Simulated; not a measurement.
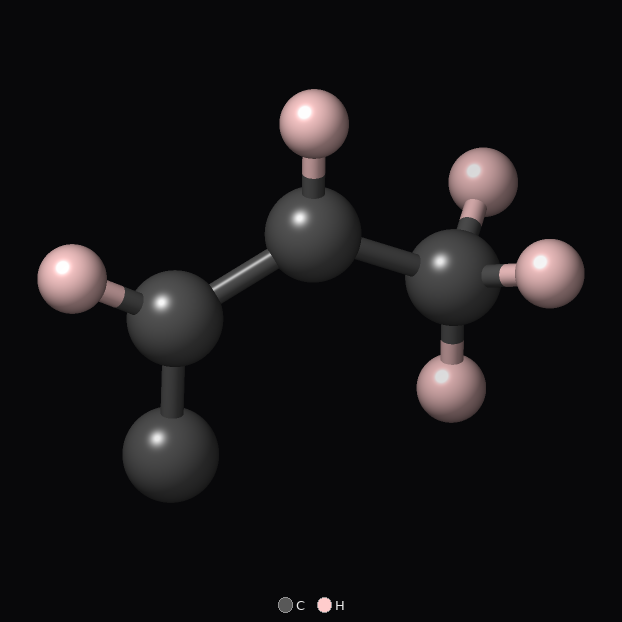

State: charge +1, singlet. The geometry was computed by an optimisation with PBE0-D4/def2-TZVP. No frequency run is at hand to confirm it as a minimum. Level of theory: RKS PBE0-D4/def2-TZVPP.

Question: Estimate the dispersion correction.

Answer: −9.7 kJ/mol.

Question: What is the HOMO–LUMO gap?

Answer: 5.16 eV.

Question: Estimate the HOMO energy (Kohn–Sham orbital).

Answer: −15.09 eV.

Run time: the PBE0-D4/def2-TZVPP run behind this (9 atoms in its input) took 2.3 s of wall time on 2 threads of Arm Neoverse V1. The host was shared with other jobs. The program was a development build.
